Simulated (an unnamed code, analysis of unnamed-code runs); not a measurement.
# Can an added hole hop between N atoms in Si3N4 (P6_3/m)?, part 2 of 3

Question: does an added hole stay on the N atom where it is started in Si3N4 (P6_3/m), and if so, how high is the barrier for a hop to another N site nearby? Model: a cell of 56 host atoms.

unnamed code; plane-wave PAW DFT, PBEsol+U; relaxation of all atoms of a supercell at fixed charge in a uniform background; PAW set soft_1.

So far. Step 2 (The cell without the carrier): The largest displacement from an ideal site is 0.046 Å.

## (3) The hole on the first site

The nearest neighbour or neighbours of the site start displaced and the site's starting moment is changed by the carrier's spin, since a carrier doesn't trap itself in the undistorted lattice.

The input, A.relax/input.yaml:

```yaml
crystal:
  lattice:
    - [7.62445725, 0.0, 0.0]
    - [-3.81222863, 6.60297367, 0.0]
    - [0.0, 0.0, 11.6410231]
  atoms:
    - { symbol: Si, position: [0.226613, 0.820837, 0.187075] }
    - { symbol: Si, position: [0.406257, 0.22655, 0.062076] }
    - { symbol: Si, position: [0.820895, 0.594764, 0.062075] }
    - { symbol: Si, position: [0.180189, 0.406201, 0.187076] }
    - { symbol: Si, position: [0.594829, 0.774414, 0.187075] }
    - { symbol: Si, position: [0.774474, 0.180128, 0.062076] }
    - { symbol: "N", position: [0.333878, 0.667152, 0.187075] }
    - { symbol: "N", position: [0.667208, 0.333813, 0.06208] }
    - { symbol: "N", position: [0.964735, 0.669113, 0.187074] }
    - { symbol: "N", position: [0.296109, 0.964674, 0.062073] }
    - { symbol: "N", position: [0.669167, 0.704915, 0.062072] }
    - { symbol: "N", position: [0.331915, 0.296048, 0.187075] }
    - { symbol: "N", position: [0.036349, 0.331857, 0.062075] }
    - { symbol: "N", position: [0.704984, 0.036292, 0.187076] }
    - { symbol: Si, position: [0.226613, 0.820839, 0.437075] }
    - { symbol: Si, position: [0.41275, 0.220648, 0.301251] }
    - { symbol: Si, position: [0.820898, 0.594771, 0.312076] }
    - { symbol: Si, position: [0.166839, 0.415438, 0.437074] }
    - { symbol: Si, position: [0.594828, 0.774418, 0.437075] }
    - { symbol: Si, position: [0.774476, 0.180132, 0.312075] }
    - { symbol: "N", position: [0.333877, 0.667152, 0.437075] }
    - { symbol: "N", position: [0.667212, 0.333819, 0.312075] }
    - { symbol: "N", position: [0.964735, 0.669119, 0.437076] }
    - { symbol: "N", position: [0.29611, 0.964674, 0.312074] }
    - { symbol: "N", position: [0.669167, 0.704917, 0.312075] }
    - { symbol: "N", position: [0.331913, 0.296044, 0.437075], spin: 1.0 }
    - { symbol: "N", position: [0.036352, 0.331864, 0.312075] }
    - { symbol: "N", position: [0.704981, 0.036294, 0.437075] }
    - { symbol: Si, position: [0.226609, 0.820833, 0.687076] }
    - { symbol: Si, position: [0.412749, 0.220645, 0.5729] }
    - { symbol: Si, position: [0.820896, 0.594772, 0.562075] }
    - { symbol: Si, position: [0.180185, 0.406194, 0.687075] }
    - { symbol: Si, position: [0.594826, 0.774413, 0.687075] }
    - { symbol: Si, position: [0.774474, 0.180132, 0.562076] }
    - { symbol: "N", position: [0.333874, 0.667147, 0.687076] }
    - { symbol: "N", position: [0.66721, 0.33382, 0.562072] }
    - { symbol: "N", position: [0.964732, 0.66911, 0.687076] }
    - { symbol: "N", position: [0.296109, 0.964674, 0.562077] }
    - { symbol: "N", position: [0.669167, 0.704918, 0.562077] }
    - { symbol: "N", position: [0.331913, 0.296043, 0.687075] }
    - { symbol: "N", position: [0.03635, 0.331861, 0.562075] }
    - { symbol: "N", position: [0.704976, 0.036291, 0.687075] }
    - { symbol: Si, position: [0.226611, 0.820832, 0.937075] }
    - { symbol: Si, position: [0.406255, 0.226545, 0.812075] }
    - { symbol: Si, position: [0.820894, 0.594767, 0.812076] }
    - { symbol: Si, position: [0.180186, 0.406192, 0.937076] }
    - { symbol: Si, position: [0.594827, 0.774411, 0.937074] }
    - { symbol: Si, position: [0.774476, 0.180129, 0.812075] }
    - { symbol: "N", position: [0.333875, 0.667145, 0.937075] }
    - { symbol: "N", position: [0.667208, 0.333814, 0.812076] }
    - { symbol: "N", position: [0.964733, 0.669102, 0.937075] }
    - { symbol: "N", position: [0.296104, 0.964669, 0.812077] }
    - { symbol: "N", position: [0.669171, 0.70492, 0.812075] }
    - { symbol: "N", position: [0.331914, 0.296043, 0.937076] }
    - { symbol: "N", position: [0.03635, 0.331852, 0.812074] }
    - { symbol: "N", position: [0.704982, 0.036291, 0.937075] }
total_charge: 1
basis:
  ecutwfc: 420
  xc_grid: 2
hamiltonian:
  xc: pbesol
  hubbard:
    sites: [{ species: "N", l: p, u_eff: 7.0 }]
    projectors: ortho-atomic
  pseudopotentials: { kind: paw, paw: { folder: soft_1 }, xc_functional: pbe }
kpoints:
  mp_grid: { grid: [1, 1, 1] }
magnetization:
  spin_polarized: true
  initial_magnetization: 1
  spin_locking: { lock_magnetization: hard }
scf:
  occupations: { method: fermi_dirac, width: 0.01 }
  max_iter: 120
  lower_state_search: "off"
output:
  forces: true
relax:
  f_tol: 0.015
  max_steps: 70
  escape_saddle: false
checkpoint:
  write: "../A.relax.run"
  compress: false
  write_wavefunctions: true
  write_every: 100000
```

Started as:

```bash
dft run input.yaml --threads 4 --pin off --max-ram 9420MiB --backend cpu --events-out ev --progress --plain --runs-dir out
```

Numbers of over 12 decimals in the logs are rounded to 6 here.

The log of the run:

```text
[...]
Warning: the atoms were moved onto the symmetric positions of the space group found under crystal.symmetry.tolerance 1.0e-5 (fractional; [...]
[...]
Crystal: 56 atoms, lattice volume = 586.057 Å³
Basis set: ecut = 420 eV, 11469 PW (Γ), exchange–correlation on 108×108×160 points (8 copies of the dense FFT grid, shifted against one another)
Bands: 184, of which v1, the nominal top of the filled ones, is band 128 counted from 1 (127 counted from 0)
Symmetry: 2 space group operations
[...]
k-points: 1
[...]
Starting moments: Σ|m| = 1 μB on 1 of 56 sites
[...]
SCF iter   1: F=—  HF=-26979.212950 eV  |F-HF|=—  |Δ(HF+E_count)|=         —  Δρ=7.72e-2 (↑7.67e-2 ↓7.72e-2)  dr2=1.45e2  dr2_m=2.51e-1  M=1.000 μB ∫|m|=1.234 μB  β_m=0.30  ethr=3.10e-3  ⟨swp⟩=6.0  Hψ=1657  notcnv=0  defer=45
[...]
spin=Collinear: Resta preconditioning applied to the charge; magnetization (m = ρ↑ − ρ↓) channel mixes plain (no charge-response kernel on spin).
SCF iter   2: F=—  HF=-26975.807415 eV  |F-HF|=—  |Δ(HF+E_count)|=    3.41e0  Δρ=4.38e-2 (↑4.32e-2 ↓4.38e-2)  dr2=4.67e1  dr2_m=1.42e-1  M=1.000 μB ∫|m|=1.207 μB  β_m=0.51  ethr=3.10e-3  ⟨swp⟩=3.0  Hψ=702  notcnv=0  defer=96
[...]
SCF iter   9: F=-26985.349897 eV  HF=-26985.349895 eV  |F-HF|=1.84e-6  |Δ(HF+E_count)|=   1.58e-5  Δρ=9.31e-6 (↑9.31e-6 ↓7.99e-6)  dr2=1.90e-6  dr2_m=4.19e-8  M=1.000 μB ∫|m|=1.122 μB  ethr=2.21e-9  ⟨swp⟩=3.0  Hψ=1159  notcnv=0
SCF 1 converged in 9 iterations: F = -26985.349897 eV  dr2 = 1.90e-6
[...]
relax step   1: F+E_penalty+E_count = -26985.34989654 eV  Δ(F+E_penalty+E_count) = +0.000e0 eV  max|allowed force component| = 1.388e0 eV/Å  Δτ_max = 0.0000 Å  (9 SCF iters, dr2 threshold 5.63e-6 eV, accepted)
[...]
relax step   2: F+E_penalty+E_count = -26985.50174205 eV  Δ(F+E_penalty+E_count) = -1.518e-1 eV  max|allowed force component| = 7.500e-1 eV/Å  Δτ_max = 0.0217 Å  (4 SCF iters, dr2 threshold 1.00e-4 eV, accepted)
relax step   3: F+E_penalty+E_count = -26985.54866069 eV  Δ(F+E_penalty+E_count) = -4.692e-2 eV  max|allowed force component| = 6.729e-2 eV/Å  Δτ_max = 0.0247 Å  (5 SCF iters, dr2 threshold 3.52e-5 eV, accepted)
relax step   4: F+E_penalty+E_count = -26985.54956617 eV  Δ(F+E_penalty+E_count) = -9.055e-4 eV  max|allowed force component| = 3.799e-2 eV/Å  Δτ_max = 0.0027 Å  (7 SCF iters, dr2 threshold 2.83e-7 eV, accepted)
SCF iter   1: F=—  HF=-26985.549761 eV  |F-HF|=—  |Δ(HF+E_count)|=         —  Δρ=1.18e-4 (↑9.38e-5 ↓1.18e-4)  dr2=1.75e-4  dr2_m=1.03e-5  M=1.000 μB ∫|m|=1.127 μB  β_m=0.30  ethr=8.53e-7  ⟨swp⟩=4.0  Hψ=869  notcnv=0  defer=96
[...]
SCF iter   7: F=-26985.549699 eV  HF=-26985.549699 eV  |F-HF|=6.33e-10  |Δ(HF+E_count)|=   3.03e-8  Δρ=5.11e-7 (↑3.96e-7 ↓5.11e-7)  dr2=3.12e-9  dr2_m=1.82e-10  M=1.000 μB ∫|m|=1.127 μB  ethr=3.65e-12  ⟨swp⟩=1.0  Hψ=1027  notcnv=0
SCF 5 converged in 7 iterations: F = -26985.549699 eV  dr2 = 3.12e-9
relax step   5: F+E_penalty+E_count = -26985.54969902 eV  Δ(F+E_penalty+E_count) = -1.329e-4 eV  max|allowed force component| = 4.716e-3 eV/Å  Δτ_max = 0.0017 Å  (7 SCF iters, accepted)
NSCF: frozen V_eff on 1 k-points
[...]
SCF converged after 7 iterations
Stability checked in part: among states of this total moment the steps that led to this state did not find it unstable. No probe was made; neither looks for a lower state of another moment (fixed_total_moment; see scf.lower_state_search)
Magnetization: 1.0000 μB (128.0000 up, 127.0000 down)
Absolute magnetization: 1.1287 μB (∫|ρ↑−ρ↓|, with the PAW one-centre terms)
[...]
Per-site moments (μB) at R_I (Å): [(9.87164103507033e-5, 0.713431), (-7.159320292099071e-5, 0.711671), (7.255092535394993e-7, 0.715068), [... 53 left out ...]
Free energy (F): -26985.549699 eV
[...]
Internal energy: -26985.549699 eV  (E = F + TS)
E sigma→0 (E₀):  -26985.549699 eV
Fermi energy:    7.591042 (↑ 9.183572, ↓ 7.589282) eV
[...]
--- Forces (eV/Å), atoms counted from 1 ---
  atom   1  Si     0.00047110    -0.00068536     0.00209306
  atom   2  Si    -0.00050203     0.00082783     0.00065638
  [... 13 atoms left out ...]
  atom  16  Si    -0.00047876     0.00033946     0.00261484
  [... 1 atom left out ...]
  atom  18  Si    -0.00052375     0.00445104     0.00000000
  atom  19  Si     0.00192522    -0.00046125     0.00000000
  [... 1 atom left out ...]
  atom  21  N     -0.00336067     0.00146128     0.00000000
  [... 3 atoms left out ...]
  atom  25  N      0.00088862    -0.00070765     0.00001991
  atom  26  N      0.00123398     0.00010817     0.00000000
  atom  27  N      0.00140644    -0.00251441    -0.00229033
  [... 2 atoms left out ...]
  atom  30  Si    -0.00047876     0.00033946    -0.00261484
  [... 8 atoms left out ...]
  atom  39  N      0.00088862    -0.00070765    -0.00001991
  [... 1 atom left out ...]
  atom  41  N      0.00140644    -0.00251441     0.00229033
  [... 15 atoms left out ...]
  max |Σ_I F_I| component: 8.17e-6 eV/Å
--- Band table (eV) ---
[...]
Occupation matrices written to <dir>
--- Relaxed structure (5 steps of the walk, 5 accepted, 0 SCFs on fresh bases) ---
  F+E_penalty+E_count = -26985.54969902 eV   max|allowed force component| = 4.716e-3 eV/Å
  atoms:
    - { symbol: Si, position: [0.225161, 0.819761, 0.185880] }
    - { symbol: Si, position: [0.406344, 0.226305, 0.060321] }
    [... 13 atoms left out ...]
    - { symbol: Si, position: [0.412239, 0.224095, 0.304299] }
    [... 1 atom left out ...]
    - { symbol: Si, position: [0.172710, 0.416850, 0.437075] }
    - { symbol: Si, position: [0.597880, 0.777023, 0.437075] }
    [... 1 atom left out ...]
    - { symbol: N, position: [0.336109, 0.670253, 0.437075] }
    [... 3 atoms left out ...]
    - { symbol: N, position: [0.667131, 0.702164, 0.312816] }
    - { symbol: N, position: [0.334078, 0.297817, 0.437075] }
    - { symbol: N, position: [0.037220, 0.330923, 0.312519] }
    [... 2 atoms left out ...]
    - { symbol: Si, position: [0.412239, 0.224095, 0.569851] }
    [... 8 atoms left out ...]
    - { symbol: N, position: [0.667131, 0.702164, 0.561334] }
    [... 1 atom left out ...]
    - { symbol: N, position: [0.037220, 0.330923, 0.561631] }
    [... 15 atoms left out ...]
```

It took 23 s on 4 threads of Arm Neoverse V2, shared host; peak memory 0.94 GiB; 89 s of CPU time.

Step by step:

```
step  energy less that of the first step (eV)  largest force component (eV/Å)
   1                                   0.0000                          1.3879
   2                                  -0.1518                          0.7500
   3                                  -0.1988                          0.0673
   4                                  -0.1997                          0.0380
   5                                  -0.1998                          0.0047
```

Forces are held to the 2 operations that the run works with; a distortion that breaks them can't arise in this run.

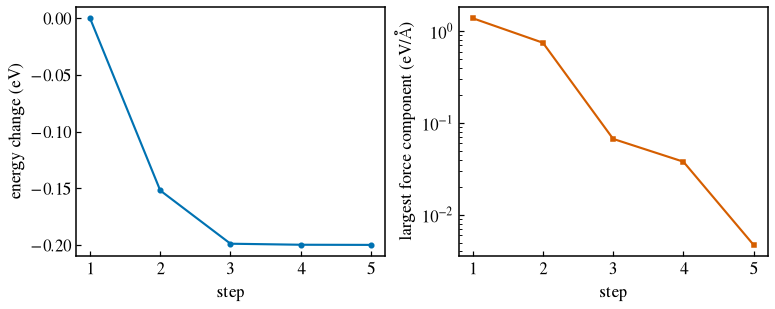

Energy and largest force along the relaxation.

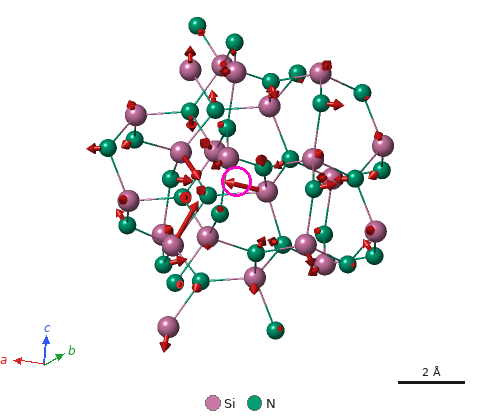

Displacements in the relaxation near the centre, exaggerated; the longest in the cell stands for 0.05 Å. A ring marks the centre wherever it is empty.

The atoms that moved most (Å):

```
atom      dx      dy      dz  length
Si30  -0.017   0.023  -0.035   0.045
Si16  -0.017   0.023   0.035   0.045
Si18   0.039   0.009   0.000   0.040
Si19   0.013   0.017   0.000   0.022
 N21   0.005   0.020   0.000   0.021
 N39  -0.005  -0.018  -0.009   0.021
 N25  -0.005  -0.018   0.009   0.021
 Si2   0.002  -0.002  -0.020   0.021
```

The moves above count from the input, in which the site's nearest neighbours were already displaced; the distances below compare with the cell without the carrier.

Distances from N26 without and with the hole:

```
atom  without (Å)  with (Å)
Si18         1.74      1.86
Si16         1.74      1.84
Si30         1.74      1.84
 N24         2.81      2.80
 N38         2.81      2.80
 N27         2.81      2.80
 N41         2.81      2.80
```

The largest changes of the moments are 0.64 μB on N26, 0.01 μB on N24 and 0.01 μB on N38. The largest part sits on the chosen site.

## (4) The hole on the second site

The same start is made on the second site, to get the end of the hop.

B.relax/input.yaml, as its differences from A.relax/input.yaml of step 3:

```diff
@@ -20,9 +20,9 @@
     - { symbol: "N", position: [0.704984, 0.036292, 0.187076] }
-    - { symbol: Si, position: [0.226613, 0.820839, 0.437075] }
-    - { symbol: Si, position: [0.41275, 0.220648, 0.301251] }
+    - { symbol: Si, position: [0.217765, 0.834621, 0.437075] }
+    - { symbol: Si, position: [0.40626, 0.226554, 0.312075] }
     - { symbol: Si, position: [0.820898, 0.594771, 0.312076] }
-    - { symbol: Si, position: [0.166839, 0.415438, 0.437074] }
-    - { symbol: Si, position: [0.594828, 0.774418, 0.437075] }
+    - { symbol: Si, position: [0.166413, 0.383634, 0.437074] }
+    - { symbol: Si, position: [0.617396, 0.783353, 0.437075] }
     - { symbol: Si, position: [0.774476, 0.180132, 0.312075] }
-    - { symbol: "N", position: [0.333877, 0.667152, 0.437075] }
+    - { symbol: "N", position: [0.333877, 0.667152, 0.437075], spin: 1.0 }
     - { symbol: "N", position: [0.667212, 0.333819, 0.312075] }
@@ -31,3 +31,3 @@
     - { symbol: "N", position: [0.669167, 0.704917, 0.312075] }
-    - { symbol: "N", position: [0.331913, 0.296044, 0.437075], spin: 1.0 }
+    - { symbol: "N", position: [0.331913, 0.296044, 0.437075] }
     - { symbol: "N", position: [0.036352, 0.331864, 0.312075] }
@@ -35,3 +35,3 @@
     - { symbol: Si, position: [0.226609, 0.820833, 0.687076] }
-    - { symbol: Si, position: [0.412749, 0.220645, 0.5729] }
+    - { symbol: Si, position: [0.406259, 0.226552, 0.562076] }
     - { symbol: Si, position: [0.820896, 0.594772, 0.562075] }
@@ -89,3 +89,3 @@
 checkpoint:
-  write: "../A.relax.run"
+  write: "../B.relax.run"
   compress: false
```

The log of the run:

```text
[...]
Crystal: 56 atoms, lattice volume = 586.057 Å³
Basis set: ecut = 420 eV, 11469 PW (Γ), exchange–correlation on 108×108×160 points (8 copies of the dense FFT grid, shifted against one another)
Bands: 184, of which v1, the nominal top of the filled ones, is band 128 counted from 1 (127 counted from 0)
Symmetry: 2 space group operations
[...]
k-points: 1
[...]
Starting moments: Σ|m| = 1 μB on 1 of 56 sites
[...]
SCF iter   1: F=—  HF=-26979.480225 eV  |F-HF|=—  |Δ(HF+E_count)|=         —  Δρ=7.70e-2 (↑7.66e-2 ↓7.70e-2)  dr2=1.45e2  dr2_m=2.48e-1  M=1.000 μB ∫|m|=1.231 μB  β_m=0.30  ethr=3.10e-3  ⟨swp⟩=6.0  Hψ=1660  notcnv=0  defer=40
[...]
F+E_penalty+E_count = -26985.98715048 eV   max|allowed force component| = 3.972e-3 eV/Å
  atoms:
    - { symbol: Si, position: [0.225569, 0.820419, 0.186365] }
    - { symbol: Si, position: [0.406461, 0.226158, 0.061611] }
    [... 13 atoms left out ...]
    - { symbol: Si, position: [0.407529, 0.227321, 0.310899] }
    [... 1 atom left out ...]
    - { symbol: Si, position: [0.170850, 0.388322, 0.437075] }
    - { symbol: Si, position: [0.612705, 0.782959, 0.437075] }
    [... 1 atom left out ...]
    - { symbol: N, position: [0.333875, 0.667152, 0.437075] }
    [... 3 atoms left out ...]
    - { symbol: N, position: [0.669501, 0.705330, 0.312165] }
    - { symbol: N, position: [0.330889, 0.292906, 0.437075] }
    - { symbol: N, position: [0.036428, 0.331526, 0.312164] }
    [... 2 atoms left out ...]
    - { symbol: Si, position: [0.407529, 0.227321, 0.563252] }
    [... 8 atoms left out ...]
    - { symbol: N, position: [0.669501, 0.705330, 0.561986] }
    [... 1 atom left out ...]
    - { symbol: N, position: [0.036428, 0.331526, 0.561986] }
    [... 15 atoms left out ...]
[key lines of the parts left out:]
SCF converged after 5 iterations
Magnetization: 1.0000 μB (128.0000 up, 127.0000 down)
Free energy (F): -26985.987150 eV
Fermi energy:    7.827049 (↑ 9.237327, ↓ 7.826280) eV
```

Elapsed: 21 s, on 4 threads; peak memory 0.95 GiB.

Distances from N21 without and with the hole:

```
atom  without (Å)  with (Å)
Si15         1.73      1.85
Si19         1.73      1.85
Si18         1.73      1.85
 N28         2.82      2.84
 N23         2.82      2.84
 N26         2.82      2.84
 N24         2.83      2.83
 N27         2.83      2.83
 N38         2.83      2.83
 N39         2.83      2.83
```

The largest changes of the moments are 0.65 μB on N21, 0.02 μB on N7 and 0.02 μB on N35. The largest part sits on the chosen site.

(Continued in part 3 of 3.)

[Logs are printed without paths, hosts, clocks, repeated set-up lines and the standing remarks that a program may print on its own settings, such as how far it seeks lower states.]

[Hosts, paths, dates, database ids (printed as entryN), source tags and the programs' standing remarks are cut or masked in the printed files.]
